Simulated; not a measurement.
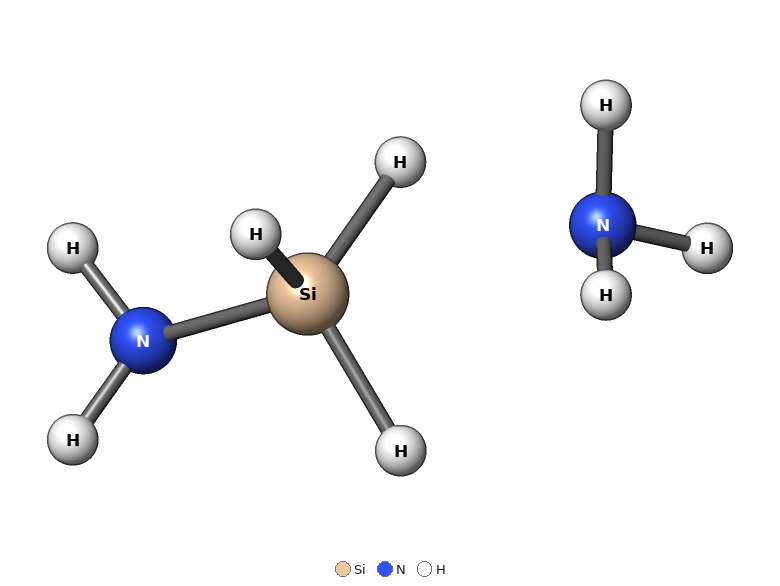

Harmonic vibrations computed with RKS PBE0-D4/def2-TZVP at a stationary point of the same level.

Question: Is this a minimum or a saddle point?

Answer: A minimum: no imaginary frequency, and the lowest mode lies at 68 cm⁻¹.

Question: How many vibrational modes are there, and where do they lie?

Answer: 27 modes: 68, 101, 115, 119, 185, 262, 284, 416, 678, 776, 825, 898, 929, 958, 961, 1050, 1585, 1664, 1664, 2176, 2230, 2240, 3502, 3592, 3634, 3634, 3683 cm⁻¹.

The PBE0-D4/def2-TZVP vibrational analysis behind this (11 atoms in its input) took 48 s of wall time on 4 threads (processor not recorded). The program was a development build.
